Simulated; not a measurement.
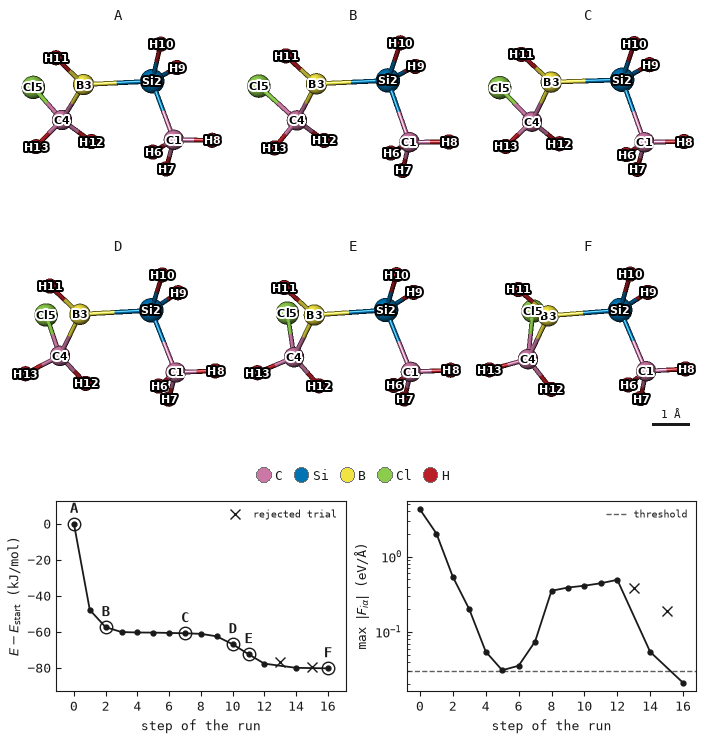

Frames of a relaxation of C2H8BClSi (coarse preliminary run), marked on the history of the run. The picture is a ball-and-stick view, seen at a tilt.

The start comes from a force field.

Method: RKS PBE-D4/def2-SVP. Set-up: force threshold 0.03 eV/Å; at most 200 steps.

Q: Describe the path.

A: After 14 accepted moves (16 points after the start) the energy has fallen by 80.2 kJ/mol. The largest force component goes from 4.2 to 0.021 eV/Å. The line search rejected the trial steps at points 13, 15 of the run, counted from 0. The largest move after the best rigid fit is that of Cl5, 0.87 Å. Largest moves by element: Cl 0.87 Å, H 0.64 Å, C 0.37 Å, B 0.16 Å, Si 0.09 Å. Near-neighbour distances that change, for instance: B3–Cl5 2.774 → 2.187 Å, C4–Cl5 1.708 → 1.855 Å, Si2–B3 1.931 → 2.031 Å, C1–Si2 1.813 → 1.906 Å. Among the angles between lasting bonds that change: B3–C4–Cl5 111.5° → 78.8°, B3–C4–H13 103.0° → 120.9°, B3–C4–H12 108.3° → 121.5°. Cost: 25 s on 4 threads of Arm Neoverse V1 (shared host). From step 0 to 2: Cl5 moves most (0.30 Å), energy −57.4 kJ/mol. From step 2 to 7: Cl5 moves most (0.20 Å), energy −3.38 kJ/mol. From step 7 to 10: Cl5 moves most (0.47 Å), energy −6.09 kJ/mol. From step 10 to 11: Cl5 moves most (0.19 Å), energy −5.52 kJ/mol. From step 11 to 16: Cl5 moves most (0.33 Å), energy −7.86 kJ/mol.
